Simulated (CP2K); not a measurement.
# GFN1-xTB run of H3NO (hydroxylamine)

Aim: the vertical ionisation energy of H3NO (hydroxylamine) at GFN1-xTB, from 2 runs. 

Program for the calculation: CP2K 2026.2.

3 further runs of the same task are left out: 3 set aside as unsound or not needed.

### 1 The structure to begin with

H3NO: 5 atoms, total charge 0, spin state singlet. SMILES: `NO`. Geometry: relaxed at PBE0-D4/def2-TZVP. This is one conformer, not always the lowest.

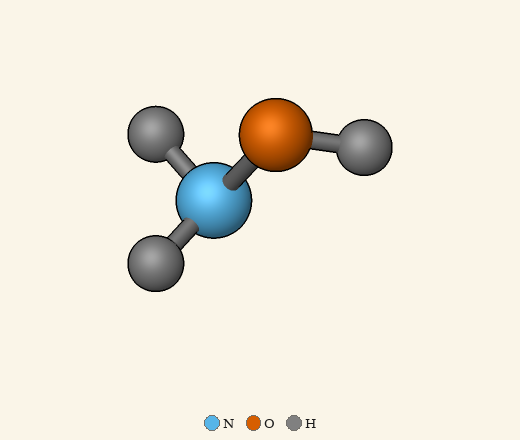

The structure, seen from a chosen angle (nitrogen blue, oxygen orange, hydrogen grey).

### 2 The energy at GFN1-xTB

qs.inp reads:

```
&GLOBAL
    PROJECT_NAME qs
    RUN_TYPE ENERGY
    PRINT_LEVEL MEDIUM
&END GLOBAL
&FORCE_EVAL
    METHOD Quickstep
    &DFT
        CHARGE 0
        MULTIPLICITY 1
        &QS
            METHOD XTB
            EPS_DEFAULT 1.0E-10
            &XTB
                GFN_TYPE TBLITE
                &TBLITE
                    METHOD GFN1
                &END TBLITE
                CHECK_ATOMIC_CHARGES F
            &END XTB
        &END QS
        ! no periodic images
        &POISSON
            PERIODIC NONE
            POISSON_SOLVER ANALYTIC
        &END POISSON
        ! SCF settings
        &SCF
            SCF_GUESS ATOMIC
            EPS_SCF 1.0E-06
            MAX_SCF 150
            ADDED_MOS 8
            &DIAGONALIZATION
                ALGORITHM STANDARD
            &END DIAGONALIZATION
            &MIXING
                METHOD DIRECT_P_MIXING
                ALPHA 0.4
            &END MIXING
        &END SCF
        ! extra output
        &PRINT
            &MOMENTS
                PERIODIC F
                REFERENCE COM
                MAX_MOMENT 1
            &END MOMENTS
            &MO ON
                ENERGIES T
                OCCUPATION_NUMBERS T
                NDIGITS 6
                &EACH
                    QS_SCF 0
                &END EACH
                ADD_LAST NUMERIC
            &END MO
            &HIRSHFELD OFF
            &END HIRSHFELD
        &END PRINT
    &END DFT
    ! structure
    &SUBSYS
        &CELL
            ABC [angstrom] 14.2 14.2 13
            PERIODIC NONE
        &END CELL
        &COORD
            N     -0.165120    -0.361290    -0.321170
            O      0.364460     0.666040     0.508060
            H     -0.162690    -1.190020     0.266770
            H     -1.141650    -0.109840    -0.446210
            H      1.105010     0.995100    -0.007440
        &END COORD
        &TOPOLOGY
            &CENTER_COORDINATES
            &END CENTER_COORDINATES
        &END TOPOLOGY
    &END SUBSYS
&END FORCE_EVAL
```

Run with:

```sh
OMP_NUM_THREADS=1 cp2k.psmp -i qs.inp -o qs.out
```

Standard output:

```text
CP2K| version string:                                       CP2K version 2026.2
[...]
 GLOBAL| Method name                                                        CP2K
[...]
 GLOBAL| Run type                                                         ENERGY
[...]
                             - Atoms:                                          5
[...]
                             - Spherical basis functions:                     14
[...]
 Number of electrons:                                                         14
[...]
  *** SCF run converged in     9 steps ***
[...]
  Fermi energy:                                                -0.15209004859506
[...]
 TB_DIPOLE| Moment [Debye]         -0.09823260      -0.75044944      -0.99777832
 TB_DIPOLE| Derivative [a.u.]       0.00000000       0.00000000       0.00000000
[...]
 ENERGY| Total FORCE_EVAL ( QS ) energy [hartree]             -9.463182054455171
[...]
```

Wall time 0.22 s (1 thread of Arm Neoverse V2, shared host).

### 3 The doublet cation, same level

qs.inp reads:

```
&GLOBAL
    PROJECT qs
    RUN_TYPE ENERGY
    PRINT_LEVEL MEDIUM
&END

&FORCE_EVAL
    METHOD QS
    &DFT
        CHARGE 1
        MULTIPLICITY 2
        UNRESTRICTED_KOHN_SHAM T
        # Quickstep
        &QS
            METHOD XTB
            EPS_DEFAULT 1.0E-10
            &XTB
                GFN_TYPE TBLITE
                &TBLITE
                    METHOD GFN1
                &END
                CHECK_ATOMIC_CHARGES F
            &END
        &END
        &POISSON
            PERIODIC NONE
            POISSON_SOLVER ANALYTIC
        &END
        &SCF
            SCF_GUESS ATOMIC
            EPS_SCF 1.0E-06
            MAX_SCF 150
            ADDED_MOS 8
            &DIAGONALIZATION
                ALGORITHM STANDARD
            &END
            &MIXING
                METHOD DIRECT_P_MIXING
                ALPHA 0.4
            &END
            &SMEAR ON
                METHOD FERMI_DIRAC
                ELECTRONIC_TEMPERATURE [K] 300
                FIXED_MAGNETIC_MOMENT 1.0
            &END
        &END
        &PRINT
            &MOMENTS
                PERIODIC F
                REFERENCE COM
                MAX_MOMENT 1
            &END
            &MO ON
                ENERGIES T
                OCCUPATION_NUMBERS T
                NDIGITS 6
                &EACH
                    QS_SCF 0
                &END
                ADD_LAST NUMERIC
            &END
            &HIRSHFELD OFF
            &END
        &END
    &END
    &SUBSYS
        # vacuum box
        &CELL
            ABC [angstrom] 14.2 14.2 13
            PERIODIC NONE
        &END
        &COORD
            N     -0.165120    -0.361290    -0.321170
            O      0.364460     0.666040     0.508060
            H     -0.162690    -1.190020     0.266770
            H     -1.141650    -0.109840    -0.446210
            H      1.105010     0.995100    -0.007440
        &END
        &TOPOLOGY
            &CENTER_COORDINATES
            &END
        &END
    &END
&END
```

Run with:

```sh
OMP_NUM_THREADS=1 cp2k.psmp -i qs.inp > qs.out 2>&1
```

Standard output:

```text
CP2K| version string:                                       CP2K version 2026.2
[...]
 GLOBAL| Method name                                                        CP2K
[...]
 GLOBAL| Run type                                                         ENERGY
[...]
                             - Atoms:                                          5
[...]
                             - Spherical basis functions:                     14
[...]
 Number of electrons:                                                          7
[...]
  *** SCF run converged in    13 steps ***
[...]
  Fermi energy:                                                -0.63752437312631
[...]
 TB_DIPOLE| Moment [Debye]         -0.80110466      -1.97375058      -1.88331886
 TB_DIPOLE| Derivative [a.u.]       0.00000000       0.00000000       0.00000000
[...]
 ENERGY| Total FORCE_EVAL ( QS ) energy [hartree]             -8.859744236521983
[...]
```

It took 0.22 s on 1 thread of Arm Neoverse V2, shared host.

### 4 Results

Level: GFN1-xTB.

```
                                               quantity         value
                             singlet H3NO: total energy   -9.46318 Eh
singlet H3NO: dipole moment (from atomic charges alone)        1.25 D
                              singlet H3NO: HOMO energy     -11.58 eV
                              singlet H3NO: LUMO energy      -3.22 eV
                            singlet H3NO: HOMO–LUMO gap       8.35 eV
                        singlet H3NO: dispersion energy  -1.41 kJ/mol
                           doublet cation: total energy   -8.85974 Eh
     doublet cation: HOMO energy (highest over α and β)     -21.99 eV
      doublet cation: LUMO energy (lowest over α and β)     -21.25 eV
                      doublet cation: dispersion energy  -1.41 kJ/mol
     vertical ionisation energy (to the doublet cation)     16.420 eV
```

**Reading.** Removing an electron at fixed nuclei costs 16.42 eV (1584 kJ/mol). xTB total energies overstate such differences by several eV unless an empirical shift is taken off; none is applied here. The dipole (singlet H3NO) comes from point charges on the atoms alone, without atomic dipoles, so it is partial.
